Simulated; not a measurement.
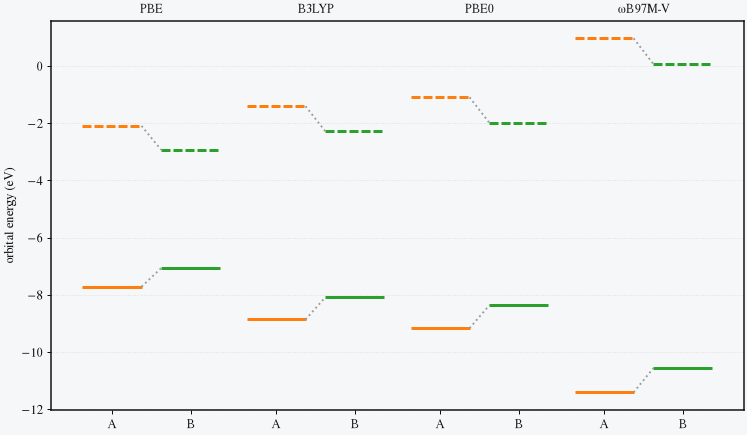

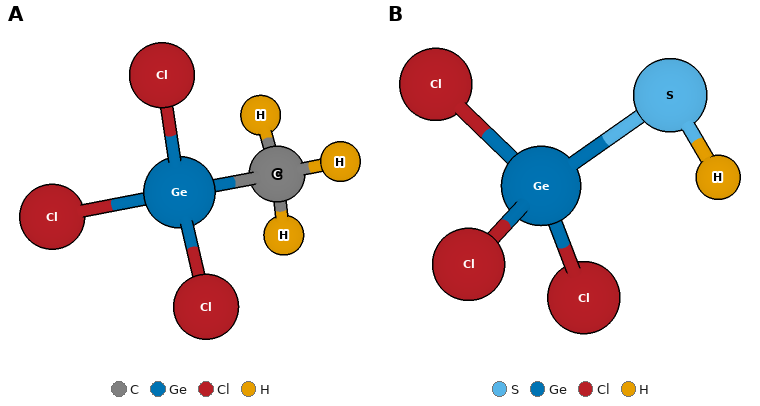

One change: A, CH₃Cl₃Ge (SMILES [CH3][Ge]([Cl])([Cl])[Cl]), becomes B, GeHSCl₃ (SMILES [SH][Ge]([Cl])([Cl])[Cl]). CH₃ on Ge is replaced by SH. HOMO (solid) and LUMO (dashed) computed in def2-TZVPP at PBE0-D4/def2-TZVP geometries, both minima by their frequencies, gas phase. Empty levels above zero depend strongly on the basis.

What does the change do to HOMO and LUMO?

Answer. PBE: the HOMO rises by 0.65 eV, the LUMO falls by 0.84 eV, and the separation goes from 5.62 to 4.13 eV. B3LYP: the HOMO rises by 0.77 eV, the LUMO falls by 0.87 eV, and the separation goes from 7.45 to 5.81 eV. PBE0: the HOMO rises by 0.80 eV, the LUMO falls by 0.89 eV, and the separation goes from 8.07 to 6.38 eV. ωB97M-V: the HOMO rises by 0.84 eV, the LUMO falls by 0.89 eV, and the separation goes from 12.38 to 10.64 eV.

Do the functionals agree on the effect?

Answer. They agree on the direction for both levels; the HOMO shift lies between 0.65 and 0.84 eV and the LUMO shift between −0.89 and −0.84 eV, while the separations themselves differ by up to 6.8 eV between functionals.
